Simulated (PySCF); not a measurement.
**Run report: C8H9N, NMR shielding calculation**

- system: C8H9N, SMILES C=C(C)c1ccncc1
- method: GIAO PBE0/pcSseg-1 NMR shielding, non-relativistic, gas phase (PySCF 2.14.0)

The geometry comes from this level: GFN2-xTB, NEB image 8 of 0 to 8. It belongs to a series of runs on one base structure; here: NEB image 8 of 0 to 8. Figures and captions count atoms from 1; the log counts them from 0 in places.

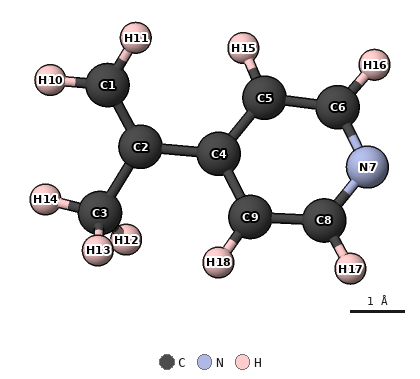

**Figure 1.** The input geometry (ball-and-stick view, seen at a tilt; atoms are numbered from 1 in the order of the input).

### The input
```
{"job": {"kind": "nmr", "xc": "PBE0", "basis": "pcSseg-1", "pop": false}, "charge": 0, "multiplicity": 1}
C     -2.321100    -0.309000     0.079800
C     -1.083400    -0.658200    -0.255500
C     -0.795400    -1.932100    -0.994600
C      0.074400     0.180100     0.095500
C     -0.014700     1.572900     0.111500
C      1.105600     2.316500     0.438200
N      2.276600     1.782200     0.742600
C      2.368200     0.463400     0.727300
C      1.314600    -0.376500     0.409800
H     -3.167400    -0.923300    -0.177400
H     -2.536700     0.583300     0.641600
H     -0.099900    -1.749500    -1.812200
H     -0.346200    -2.667900    -0.327700
H     -1.712700    -2.354900    -1.395900
H     -0.938600     2.065700    -0.148500
H      1.069200     3.398400     0.453100
H      3.341300     0.060600     0.978400
H      1.457400    -1.445500     0.422500
```

The first line tells a small driver script what to run in PySCF; the rest is the geometry in Å.

Run on 1 CPU thread, shared host.

Launched with:
```bash
OMP_NUM_THREADS=1 python <driver script> task.json out
```

### The program's output
```
coarse grid: 15336 points
cycle   1  E = -364.4166789885  dE =  1.517e+00  |g| = 4.039e-01  |ddm| = 4.120e+00
cycle   2  E = -364.4171918108  dE = -5.128e-04  |g| = 4.304e-01  |ddm| = 9.830e-01
cycle   3  E = -364.4596773759  dE = -4.249e-02  |g| = 9.197e-02  |ddm| = 4.906e-01
cycle   4  E = -364.4610766200  dE = -1.399e-03  |g| = 4.445e-02  |ddm| = 1.201e-01
cycle   5  E = -364.4615509271  dE = -4.743e-04  |g| = 1.199e-02  |ddm| = 6.448e-02
cycle   6  E = -364.4615874039  dE = -3.648e-05  |g| = 3.488e-03  |ddm| = 1.387e-02
cycle   7  E = -364.4615901155  dE = -2.712e-06  |g| = 5.953e-04  |ddm| = 3.115e-03
final grid: 149008 points
cycle   8  E = -364.5141088034  dE = -5.303e-05  |g| = 8.076e-03  |ddm| = 5.364e-02
cycle   9  E = -364.5141096522  dE = -8.487e-07  |g| = 8.042e-03  |ddm| = 1.767e-02
cycle  10  E = -364.5141260364  dE = -1.638e-05  |g| = 9.040e-04  |ddm| = 8.631e-03
cycle  11  E = -364.5141261958  dE = -1.593e-07  |g| = 3.449e-04  |ddm| = 1.058e-03
cycle  12  E = -364.5141262214  dE = -2.560e-08  |g| = 7.446e-05  |ddm| = 3.789e-04
cycle  13  E = -364.5141262226  dE = -1.199e-09  |g| = 3.361e-05  |ddm| = 1.007e-04
cycle  14  E = -364.5141262228  dE = -2.876e-10  |g| = 7.405e-06  |ddm| = 3.552e-05
```

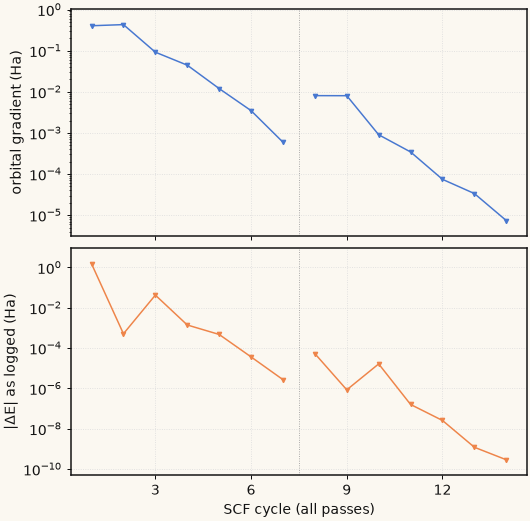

**Figure 2.** Convergence of the self-consistent field: orbital gradient and size of the energy change against the SCF cycle. The dotted line marks the change from a coarse to the final integration grid. The first 7 cycles use a coarse grid, the final grid takes over at cycle 8, and the field converges after 14 cycles in all.

```
converged SCF energy = -364.5141262228

GIAO shielding tensors (ppm)
atom      isotropic    diamagn.    paramagn.     s11        s22        s33       span
  0 C       64.436     254.196    -189.760    -34.175     76.015    151.467    185.642
  1 C       34.298     258.917    -224.620    -84.310     33.006    154.197    238.506
  2 C      162.492     247.285     -84.794    145.915    157.129    184.432     38.517
  3 C       31.682     259.552    -227.870    -63.687    -13.690    172.422    236.108
  4 C       61.313     255.322    -194.009    -43.291     58.797    168.434    211.725
  5 C       30.772     251.188    -220.416    -79.786     26.906    145.195    224.981
  6 N      -91.385     332.723    -424.109   -410.122   -172.103    308.069    718.191
  7 C       30.965     250.743    -219.779    -79.627     26.757    145.764    225.391
  8 C       62.837     255.744    -192.907    -42.204     55.566    175.149    217.353
  9 H       26.123      30.596      -4.473     24.001     24.417     29.951      5.950
 10 H       25.935      33.307      -7.372     22.509     24.707     30.588      8.079
 11 H       29.766      30.243      -0.477     26.146     28.876     34.276      8.130
 12 H       29.021      29.811      -0.790     24.514     28.004     34.545     10.031
 13 H       29.500      29.143       0.357     25.147     28.578     34.774      9.627
 14 H       24.271      34.878     -10.607     20.995     22.701     29.116      8.121
 15 H       22.772      29.078      -6.306     18.819     22.404     27.093      8.274
 16 H       22.762      29.125      -6.363     18.802     22.369     27.117      8.315
 17 H       24.485      34.717     -10.232     20.705     22.868     29.882      9.177
```

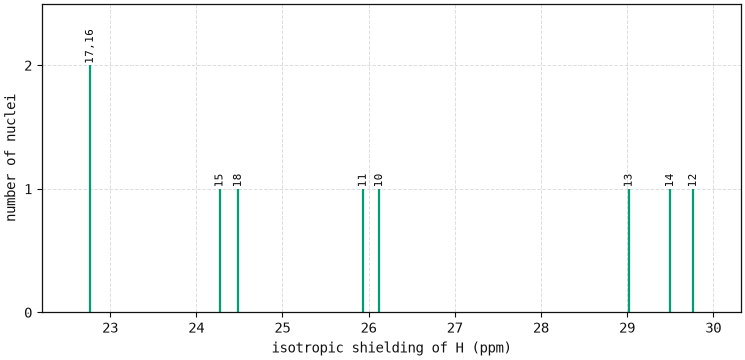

**Figure 3.** Isotropic shieldings of the hydrogen nuclei in this fixed geometry, labelled by atom number; shielding grows to the right, so chemical shift grows to the left. The least shielded is H17 (22.8 ppm), the most shielded H12 (29.8 ppm).

### Results in brief

| quantity | value |
| --- | --- |
| outcome | converged |
| total energy | −364.514126 hartree |
| HOMO | −7.21 eV |
| LUMO | −1.26 eV |
| dipole moment | 2.63 D |
| isotropic shielding, C | 30.8 to 162.5 ppm |
| isotropic shielding, N | −91.4 ppm |
| isotropic shielding, H | 22.8 to 29.8 ppm |
| wall time | 70 s |
| peak memory | 0.93 GiB |

Hardware: one thread of AMD EPYC. The machine was shared with other jobs.
